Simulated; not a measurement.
The system is B chain started as a dimerised line.

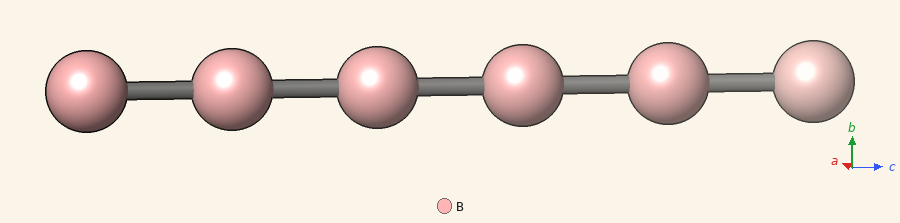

The structure (boron pink). 1×1×2 cells are drawn. Some periodic images of atoms are drawn too.

The cell holds 2 atoms: 2 B. Its edges and angles: a = 7.500 Å, b = 7.500 Å, c = 3.113 Å, α = 90.0°, β = 90.0°, γ = 90.0°. Vacuum lies along a and b. The structure's axis is c.

```
B
1.0
     7.50000    0.00000    0.00000
     0.00000    7.50000    0.00000
     0.00000    0.00000    3.11283
B
2
Direct
  0.50000 0.50000 0.97500
  0.50000 0.50000 0.47500
```

Method: DFT RPBE, plane waves, PAW; channels and complex bands of a perfect chain. Run with cutoff 420 eV, 1×1×26 k-mesh, smearing width 0.05 eV.

Question: What does the calculation give for the electronic bands?

An even count of 6 valence electrons could fill 3 bands, but bands overlap in energy here, so the system is a metal. Of the bands kept, 2 cross the Fermi level on this path.

Electronic bands along the path, in eV, zero at the Fermi level:

| point | band 1 | band 2 | band 3 | band 4 | band 5 | band 6 | band 7 |
| --- | --- | --- | --- | --- | --- | --- | --- |
| Γ | -8.20 | -2.54 | -0.94 | -0.94 | 4.51 | 6.36 | 7.36 |
| Z | -5.96 | -5.96 | 2.75 | 2.75 | 2.75 | 2.75 | 8.12 |

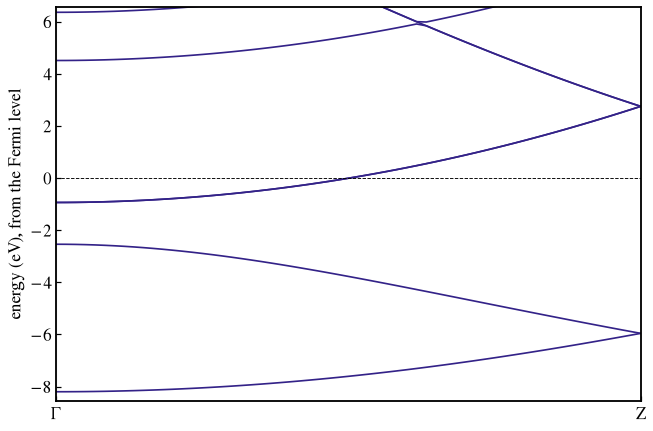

Electronic bands along the path.

Run time: 6.8 s on 4 threads of Arm Neoverse V2, shared host (SCF, transmission, bands and DOS, RPBE, B, 2 atoms, k-mesh 1×1×26, cutoff 420 eV).

[Logs are printed without paths, hosts, clocks, repeated set-up lines and the standing remarks that a program may print on its own settings, such as how far it seeks lower states.]

[Hosts, paths, dates, database ids (printed as entryN), source tags and the programs' standing remarks are cut or masked in the printed files.]
